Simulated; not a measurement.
## Run report: C$_{2}$H$_{6}$LiN, single-point calculation

- system: C$_{2}$H$_{6}$LiN
- method: HF/3-21G, RHF

A bond length was changed on purpose from its optimised value.

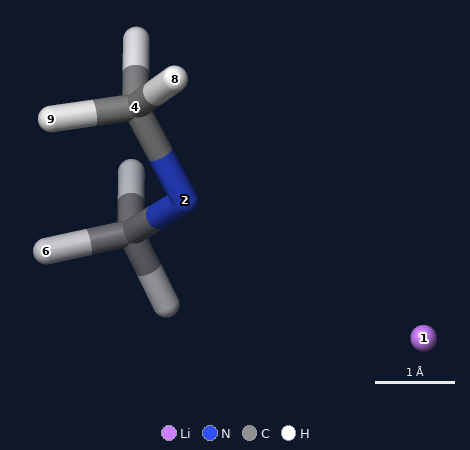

*The structure (stick view, seen at a tilt; atoms are numbered from 1 in the order of the input). Sticks mark near contacts.*

Bond lengths as drawn: C–H 1.10 to 1.11 Å and C–N 1.43 Å.

**The input**
```yaml
crystal:
  periodic: [false, false, false]
  atoms:
    - {symbol: Li, position_ang: [-3.358159, -1.847988, -2.269726]}
    - {symbol: N, position_ang: [-0.474200, -0.268400, -0.324500]}
    - {symbol: C, position_ang: [0.116700, 1.006300, -0.604200]}
    - {symbol: C, position_ang: [0.189400, -0.858100, 0.800000]}
    - {symbol: H, position_ang: [-0.364300, 1.495300, -1.462000]}
    - {symbol: H, position_ang: [0.043400, 1.715300, 0.245400]}
    - {symbol: H, position_ang: [1.197800, 0.941500, -0.843100]}
    - {symbol: H, position_ang: [-0.234300, -1.840000, 1.050100]}
    - {symbol: H, position_ang: [0.119600, -0.240700, 1.718700]}
    - {symbol: H, position_ang: [1.274100, -1.015900, 0.631200]}
basis:
  gaussian:
    orbitals: 3-21G.json
hamiltonian:
  xc: hf
accuracy: high
output: {orbitals: {seedname: orbitals}}
```

Launch command:
```bash
dft run input.yaml --threads 1 --pin off --max-ram 2610MiB --events-out events.jsonl --progress --plain --runs-dir runs
```

**Log**
```
Functional definition: HF
  name "HF"
  exchange = exact_x
  correlation = 0
1192 factors; integrals over basis functions are off by at most 3.4e-9 eV
mean field evaluation 1: about -3810.4349 eV, gradient 3.5e1 eV
mean field evaluation 2: about -3810.4168 eV, gradient 3.5e1 eV
mean field evaluation 4: about -3812.7024 eV, gradient 1.7e1 eV
mean field evaluation 8: about -3813.6273 eV, gradient 3.2e-1 eV
mean field evaluation 16: about -3813.6310 eV, gradient 7.7e-3 eV
mean field evaluation 32: about -3811.0615 eV, gradient 2.7e1 eV
mean field evaluation 64: about -3805.2375 eV, gradient 3.0e1 eV
mean field -3813.66225248 eV, -140.1495027856 hartree, gradient 2.0e-8 eV, S^2 0.000000; 1 other end points of the search recorded, 0 dependent functions left out
reference -3813.66225248 eV, -140.1495027856 hartree; 14, 14 occupied and 34, 34 virtual orbitals, 1192 factors
Total energy: -3813.66225248 eV, -140.1495027856 hartree
```

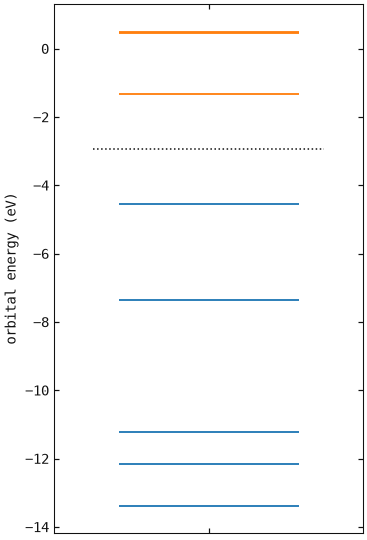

*Orbital energies near the frontier; the dotted line parts filled from empty levels, and levels within 0.02 eV of each other stand side by side.*

Highest filled −4.55 eV, lowest empty −1.33 eV, 3.22 eV apart.

**Results in brief**

```csv
quantity,value
outcome,converged
total energy,−140.149503 hartree
basis functions,48
SCF solution under orbital rotations,stable
HOMO,−4.55 eV
LUMO,−1.33 eV
hardware,"1 thread of Arm Neoverse V1, 24 GiB of memory available, shared host"
wall time,0.88 s
peak memory,0.098 GiB
```
